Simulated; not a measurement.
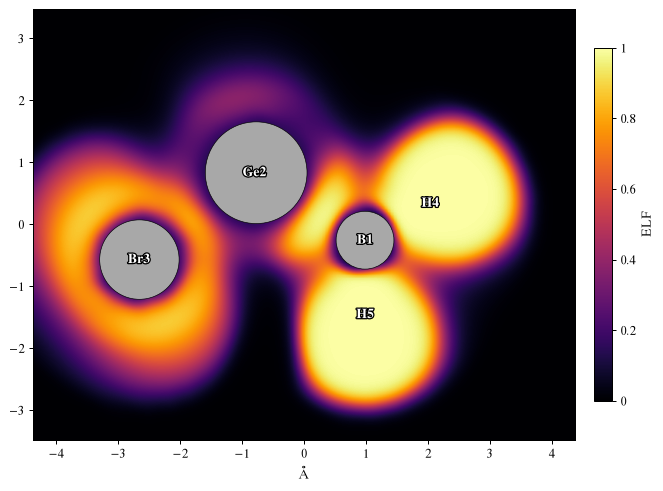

The picture shows: BBrGeH$_{4}$. Electron localisation function on the plane of atoms Ge2, B1 and H5. Grey discs cover the atomic cores.

These are results of an electronic-structure code, RKS B3LYP/def2-SVP, not measurements.

Input

```
crystal:
  periodic: [false, false, false]
  atoms:
    - { symbol: B, position_ang: [-0.9969, -0.1486, -0.6758] }
    - { symbol: Ge, position_ang: [0.6094, -0.1119, 0.4611] }
    - { symbol: Br, position_ang: [1.5649, 2.001, 0.3953] }
    - { symbol: H, position_ang: [-1.6187, -1.075, -0.7973] }
    - { symbol: H, position_ang: [-1.3657, 0.8742, -1.2713] }
    - { symbol: H, position_ang: [0.228, -0.4486, 1.9194] }
    - { symbol: H, position_ang: [1.6401, -1.1592, -0.0771] }
basis:
  gaussian: { orbitals: def2-SVP }
hamiltonian:
  xc: b3lyp
relax:
  f_tol: 0.02
  max_steps: 50
output:
  orbitals: {}
```

Command:

```sh
dft run input.yaml --threads 2 --pin off --max-ram 3072MiB --backend cpu --events-out ev --progress --plain --runs-dir out
```

The fields are those of the relaxed geometry.

### Interpret the plot.

The section cuts through B, Ge, Br and H sites.
Ge–B (2.07 Å): the ELF peaks at about 0.95 in the valence shell of B, 0.8 Å from its nucleus, and is about 0.85 at the midpoint.
Ge–Br (2.35 Å): the ELF peaks at about 0.80 in the valence shell of Br, 1.0 Å from its nucleus, and is about 0.70 at the midpoint.
B–H (1.20 Å): the ELF climbs to about 1 towards the hydrogen, as it does in any bond to H: an ordinary covalent bond to hydrogen.
The ELF also peaks beside Br3, away from the bonds: lone-pair regions.

Run time: the B3LYP/def2-SVP relaxation behind this (7 atoms in its input) took 9.8 s of wall time on 2 threads of Arm Neoverse V2, with a peak memory of 0.23 GiB. The host was shared with other jobs. The program was a development build.
